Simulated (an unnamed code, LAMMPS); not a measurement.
# Amorphous SiO1.8 (101 atoms): cheaper and dearer calculations compared, part 3 of 3

Aim: see how far forces, energy, pressure and gap of amorphous SiO1.8 (101 atoms) move when the settings change, and what each change costs. A setting counts as converged where the r.m.s. difference of forces stays under 1 % of the r.m.s. force.

unnamed code; Kohn-Sham DFT, PBE, PAW (set soft_2), plane waves.

The cell: 36 Si and 65 O. The quench rate of 20 K/ps is many orders above laboratory rates. The network of bonds at the start is that of the classical potential that made the cell. Only the Γ point is sampled, in a cell whose shortest periodic width is 12 Å.

So far. Step 7 (Functional r2SCAN (500 eV)): Forces differ from the reference by 172 meV/Å r.m.s., 11 % of their size; the pressure by -4.5 GPa and the gap by -0.029 eV. It took 77 s and 14 cycles; the reference's time can't be set against it, since the two runs asked for unlike analyses. Step 8 (Other settings): Forces differ from the reference by 17 meV/Å r.m.s., 1.0 % of their size, over a tolerance of 1 %; the energy by +0.14 meV/atom.

### Step 10. What the reference run shows

The comparisons rest on this run, so its electronic structure is set out here.

Neighbours are counted within 2.16 Å (O-Si), 2.51 Å (Si-Si).

Length of the force by element and coordination:

| element | coordination | atoms | mean length of the force (eV/Å) | spread | least | most |
| --- | --- | --- | --- | --- | --- | --- |
| O | all | 65 | 2.00 | 1.61 | 0.238 | 7.04 |
| O | 2 | 58 | 1.94 | 1.64 | 0.238 | 7.04 |
| O | 3 | 7 | 2.51 | 1.28 | 0.871 | 4.19 |
| Si | all | 36 | 2.85 | 1.35 | 0.765 | 5.92 |
| Si | 3 | 8 | 3.43 | 1.18 | 1.69 | 4.89 |
| Si | 4 | 25 | 2.76 | 1.40 | 0.765 | 5.92 |
| Si | 5 | 3 | 2.04 | 0.596 | 1.27 | 2.72 |

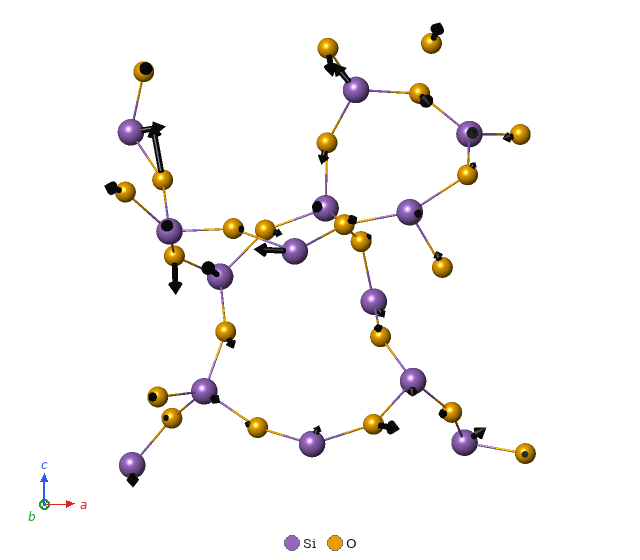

Forces as arrows; the longest in the cell is 7.04 eV/Å. Drawn is a stretch of 10 Å of the 12 Å that the cell measures along a and a slice 4 Å thick, seen along the normal of the ac plane. Bonds to atoms that aren't drawn are left out.

Löwdin charges by element and coordination (they lack the spilled electrons, 0.076 e an atom on average):

| element | coordination | atoms | mean charge (e) | spread | least | most |
| --- | --- | --- | --- | --- | --- | --- |
| O | all | 65 | -0.759 | 0.0265 | -0.819 | -0.705 |
| O | 2 | 58 | -0.763 | 0.0244 | -0.819 | -0.705 |
| O | 3 | 7 | -0.722 | 0.0091 | -0.739 | -0.709 |
| Si | all | 36 | 1.58 | 0.183 | 1.12 | 1.77 |
| Si | 3 | 8 | 1.32 | 0.113 | 1.12 | 1.46 |
| Si | 4 | 25 | 1.65 | 0.125 | 1.34 | 1.77 |
| Si | 5 | 3 | 1.72 | 0.0143 | 1.70 | 1.74 |

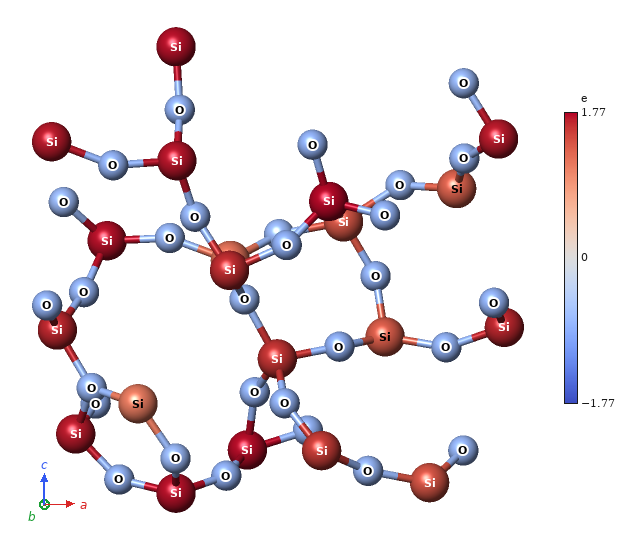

Atoms coloured by Löwdin charge. Drawn is a slice 5 Å thick, seen along the normal of the ac plane.

States in the cell by windows of 1 eV, zero at the Fermi level; the larger projections on atomic orbitals stand beside the total:

| from (eV) | to (eV) | total | O p | Si p | Si s |
| --- | --- | --- | --- | --- | --- |
| -14 | -13 | 12.9 | 8.4 | 0.7 | 3.3 |
| -13 | -12 | 18.0 | 12.0 | 1.2 | 4.0 |
| -12 | -11 | 23.1 | 16.2 | 2.5 | 3.5 |
| -11 | -10 | 28.4 | 21.1 | 4.4 | 2.0 |
| -10 | -9 | 35.4 | 27.5 | 6.4 | 0.7 |
| -9 | -8 | 32.5 | 26.3 | 5.0 | 0.4 |
| -8 | -7 | 30.1 | 24.7 | 3.7 | 0.2 |
| -7 | -6 | 66.6 | 59.0 | 4.6 | 0.3 |
| -6 | -5 | 65.0 | 60.1 | 2.7 | 0.2 |
| -5 | -4 | 42.4 | 39.6 | 1.5 | 0.2 |
| -4 | -3 | 25.0 | 22.6 | 1.1 | 0.5 |
| -3 | -2 | 7.3 | 6.8 | 0.2 | 0.1 |
| -2 | -1 | 9.3 | 5.4 | 0.9 | 1.9 |
| -1 | 0 | 8.5 | 1.5 | 2.0 | 3.3 |
| 0 | 1 | 16.7 | 3.0 | 8.1 | 3.4 |
| 1 | 2 | 13.0 | 2.0 | 6.4 | 2.5 |
| 2 | 3 | 22.9 | 2.9 | 9.8 | 4.8 |
| 3 | 4 | 27.7 | 3.4 | 12.9 | 3.6 |
| 4 | 5 | 40.0 | 4.4 | 18.3 | 3.9 |

Between -26 and -14 eV lie 130 more states.

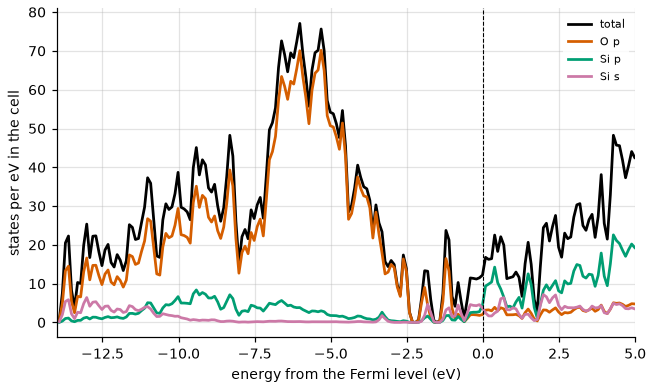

Total and projected density of states, with the broadening of the input.

The levels nearest the highest filled one (over half full), pooled over k-points and spins:

| level less the highest filled one (eV) | occupation |
| --- | --- |
| -1.11 | 2 |
| -1.02 | 2 |
| -0.723 | 2 |
| -0.352 | 2 |
| -0.179 | 2 |
| 0 | 2 |
| 0.166 | 0 |
| 0.255 | 0 |
| 0.427 | 0 |
| 0.462 | 0 |
| 0.592 | 0 |
| 0.718 | 0 |

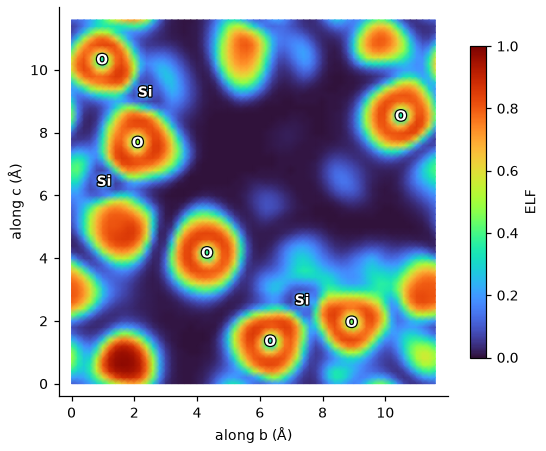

ELF in the bc plane at fractional x = 0.264, with atoms of Si and O within 0.2 Å of it. It is the smooth field of the valence electrons, not physical close to the nuclei. The map starts off the cell's origin, so that atoms lie inside it.

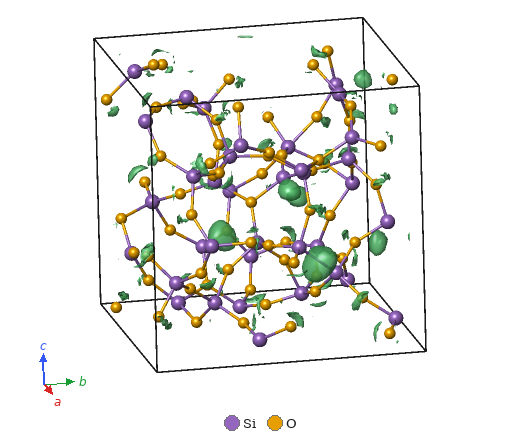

Surface of ELF = 0.85. Bonds to atoms that aren't drawn are left out.

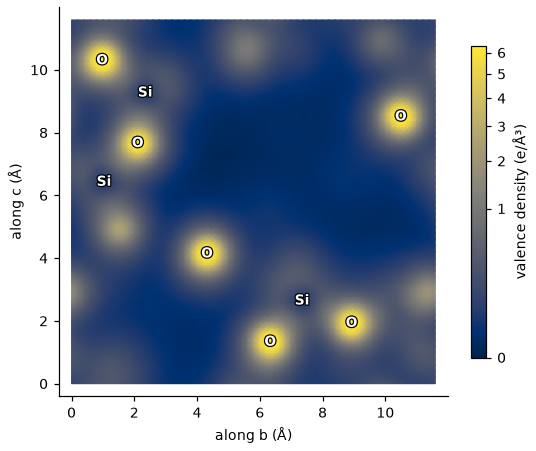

Valence density in the bc plane at fractional x = 0.264, with atoms of Si and O within 0.2 Å of it. It is the smooth field of the valence electrons, not physical close to the nuclei. The map starts off the cell's origin, so that atoms lie inside it. The colour scale is stretched toward low values.

Mean Löwdin charges: O -0.76, Si +1.58 e (they miss 1.4 % of the electrons, so they add up to more than the cell's charge). Just under the Fermi level the largest share is Si s (39 % of the projected weight), just over it Si p (64 % of the projected weight).

### Step 11. Structure statistics

Bonds and neighbours are counted at the geometry of the runs.

Density 2.19 g/cm³, 15.43 Å³ an atom.

Pair distribution functions g(r), in bins of 0.2 Å:

| r (Å) | total | O-O | O-Si | Si-Si |
| --- | --- | --- | --- | --- |
| 1.60 | 4.72 | 0.00 | 10.30 | 0.00 |
| 1.80 | 1.25 | 0.00 | 2.72 | 0.00 |
| 2.00 | 0.09 | 0.22 | 0.00 | 0.00 |
| 2.20 | 0.10 | 0.25 | 0.00 | 0.00 |
| 2.40 | 0.36 | 0.81 | 0.00 | 0.16 |
| 2.60 | 1.26 | 3.03 | 0.00 | 0.00 |
| 2.80 | 1.20 | 2.71 | 0.10 | 0.24 |
| 3.00 | 0.80 | 1.13 | 0.29 | 1.50 |
| 3.20 | 1.08 | 0.32 | 0.52 | 5.59 |
| 3.40 | 0.66 | 0.53 | 0.79 | 0.59 |
| 3.60 | 0.78 | 0.57 | 1.20 | 0.00 |
| 3.80 | 0.97 | 0.48 | 1.56 | 0.46 |
| 4.00 | 0.97 | 0.68 | 1.42 | 0.30 |
| 4.20 | 1.21 | 1.00 | 1.53 | 0.81 |
| 4.40 | 1.11 | 1.03 | 1.25 | 0.89 |
| 4.60 | 0.92 | 0.85 | 0.90 | 1.22 |
| 4.80 | 0.83 | 1.04 | 0.66 | 0.74 |
| 5.00 | 1.08 | 1.50 | 0.71 | 0.99 |
| 5.20 | 1.01 | 1.25 | 0.74 | 1.23 |
| 5.40 | 1.09 | 1.27 | 0.93 | 1.06 |
| 5.60 | 1.02 | 0.91 | 1.00 | 1.46 |

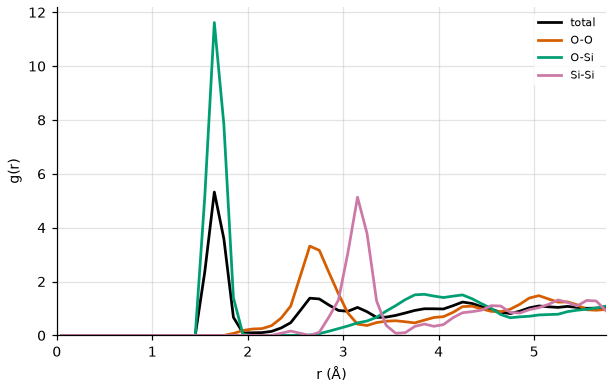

Pair distribution functions, lightly smoothed.

Bonds by pair of elements; cutoffs follow the first minimum of g(r), held within bounds set by covalent radii, and pairs that aren't listed don't count as bonded:

| pair A-B | cutoff (Å) | bonds | mean length (Å) | spread (Å) | shortest (Å) | B about A | A about B |
| --- | --- | --- | --- | --- | --- | --- | --- |
| O-Si | 2.16 | 137 | 1.67 | 0.04 | 1.62 | 2.11 | 3.81 |
| Si-Si | 2.51 | 1 | 2.44 | 0 | 2.44 | 0.056 | 0.056 |

How many atoms have how many bonded neighbours:

| element | mean | 2 | 3 | 4 | 5 |
| --- | --- | --- | --- | --- | --- |
| O | 2.11 | 58 | 7 | 0 | 0 |
| Si | 3.86 | 0 | 8 | 25 | 3 |

Oxygen atoms by the number of network formers (Si, P, Ge, B, Al, As, Ga) bound to them:

| network formers bound to O | O atoms | per cent |
| --- | --- | --- |
| 0 | 0 | 0 |
| 1 | 0 | 0 |
| 2 | 58 | 89.2 |
| 3 | 7 | 10.8 |

Network units: each former by its oxygen neighbours and how many of them bridge to another former:

| former | O neighbours | bridging O | atoms |
| --- | --- | --- | --- |
| Si | 3 | 3 | 10 |
| Si | 4 | 4 | 23 |
| Si | 5 | 5 | 3 |

Rings of the network by King's shortest-path rule, up to 12 atoms, one path for each pair of neighbours; H, halogens, alkali and alkaline-earth atoms are left out, and the last column divides by all other atoms, bonded or not:

| ring size (atoms) | rings | per network atom |
| --- | --- | --- |
| 6 | 2 | 0.02 |
| 7 | 1 | 0.01 |
| 8 | 13 | 0.129 |
| 9 | 1 | 0.01 |
| 10 | 11 | 0.109 |
| 11 | 1 | 0.01 |
| 12 | 27 | 0.267 |

With the cutoffs above, 89 % of O atoms have 2 and 69 % of Si atoms have 4 bonded neighbours. 89 % of the oxygens bridge two formers (Si) and 0 % are non-bridging; 11 % join three. The commonest Si unit has 4 oxygens, 4 of them shared with other formers (23 of 36 atoms). Rings of 12 atoms are the most common (48 % of those counted); sizes run from 6 to 12, where the search stops.

A closer look about Si27, picked at random: 10 atoms, nearest first, numbered in the order of the input, with positions taken from that point.

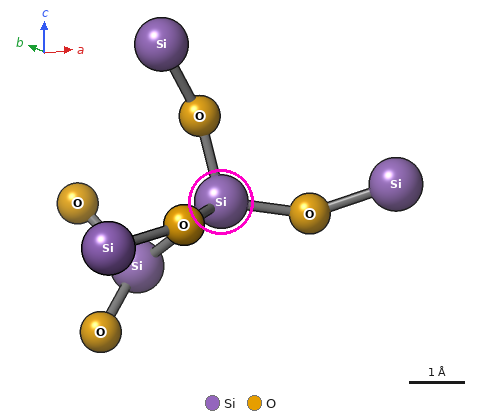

The atoms of the table, within 3.3 Å (arrows a, b, c point along x, y, z); some may hide others; the central atom is ringed.

| atom | x | y | z | distance (Å) | bonds | Löwdin charge (e) | Fx | Fy | Fz (eV/Å) |
| --- | --- | --- | --- | --- | --- | --- | --- | --- | --- |
| Si27 | 0.00 | 0.00 | 0.00 | 0.00 | 4 | 1.34 | -0.51 | 0.91 | -1.51 |
| O73 | -0.21 | 0.55 | 1.53 | 1.64 | 2 | -0.77 | -0.48 | -0.24 | 1.25 |
| O61 | -1.26 | -1.05 | -0.16 | 1.65 | 2 | -0.79 | -0.02 | -0.58 | 0.79 |
| O100 | 1.55 | -0.56 | -0.23 | 1.66 | 2 | -0.76 | 0.22 | -0.42 | 0.73 |
| Si18 | -0.87 | 1.74 | -1.48 | 2.44 | 4 | 1.36 | -0.13 | -1.13 | -0.97 |
| Si33 | -2.88 | -1.22 | -0.45 | 3.16 | 4 | 1.58 | 0.92 | 2.34 | -4.65 |
| Si35 | -1.05 | 0.48 | 2.95 | 3.17 | 4 | 1.38 | 0.68 | 0.76 | -0.18 |
| O47 | -1.63 | 2.74 | -0.43 | 3.22 | 2 | -0.79 | -0.17 | 0.82 | 0.79 |
| Si32 | 3.01 | -1.18 | 0.33 | 3.25 | 4 | 1.65 | -1.20 | 2.60 | 2.81 |
| O64 | -1.93 | 1.04 | -2.51 | 3.34 | 2 | -0.77 | 2.92 | 2.20 | -0.71 |

The column of bonds counts only the pairs O-Si within 2.16 Å, Si-Si within 2.51 Å; other neighbours, such as metal atoms beside each other in a compound, aren't counted, and periodic images can show an atom twice.

### Step 12. Results

```
free energy per atom                             : -592.3051 eV/atom
pressure                                         : 0.7835 GPa
r.m.s. force component                           : 1.612 eV/Å
gap (highest filled to lowest empty level) : 0.1659 eV
wall time of the 6 DFT runs                      : 7.1 min
```

What this shows: No finished run tests a higher cutoff or a denser k-mesh on its own, so convergence there is open. Of the numerical variants, support functions medium (0.040 %) stays within 1 % of the reference; scf.occupations.method = "methfessel_paxton" and scf.occupations.width = 0.1 (1.0 %) lies over 1 %. Among the changes of functional, dispersion, potentials or spin set against this reference, functional r2SCAN (500 eV) moves the forces most, by 172 meV/Å r.m.s. (11 %). At 101 atoms the run with support functions medium takes roughly 7.4 times the time of plane waves (whose run also made extra analyses, so the like-for-like ratio is larger), in 16 SCF cycles against 15. In energy the support functions at preset levels lie below plane waves at 420 eV. Their grid holds more waves than that cutoff, so part of the difference is likely the reference's own basis error.

The highest filled and lowest empty levels differ by 0.166 eV (at Γ alone); a semilocal functional tends to put such gaps too low. In a disordered cell it changes from sample to sample, and tail or defect levels can set it. With the cutoffs above, 89 % of O atoms have 2 and 69 % of Si atoms have 4 bonded neighbours. 89 % of the oxygens bridge two formers (Si) and 0 % are non-bridging; 11 % join three.

**Limits.** The geometry was minimised with a classical potential after classical dynamics and isn't relaxed at this level: its force components are 1.6 eV/Å r.m.s. The stress is far from hydrostatic: its diagonal is -1.2, 1.1, 2.5 GPa, compression counted positive.

Wall times in the study that this comes from, which may hold more runs than are used here (Si36O65, 101 atoms), on shared hosts:

| program | run | level | k-mesh | cutoff | hardware | runs | wall time |
| --- | --- | --- | --- | --- | --- | --- | --- |
| unnamed code | SCF and DOS | PBE | 1×1×1 | 420 eV | 4 threads of Arm Neoverse V1 | 2 | 28 to 30 s each |
| unnamed code | SCF and DOS | PBE, medium-accuracy support functions | 1×1×1 | 464 eV | 4 threads of Arm Neoverse V1 | 1 | 3.7 min |
| unnamed code | SCF and DOS | BLYP | 1×1×1 | 420 eV | 4 threads of Arm Neoverse V1 | 1 | 27 s |
| unnamed code | SCF and DOS | – | 1×1×1 | 420 eV | 4 threads of Arm Neoverse V1 | 1 | 45 s |
| unnamed code | SCF and DOS | r2SCAN | 1×1×1 | 500 eV | 4 threads of Arm Neoverse V1 | 1 | 77 s |

[Logs are printed without paths, hosts, clocks, repeated set-up lines and the standing remarks that a program may print on its own settings, such as how far it seeks lower states.]

[Hosts, paths, dates, database ids (printed as entryN), source tags and the programs' standing remarks are cut or masked in the printed files.]
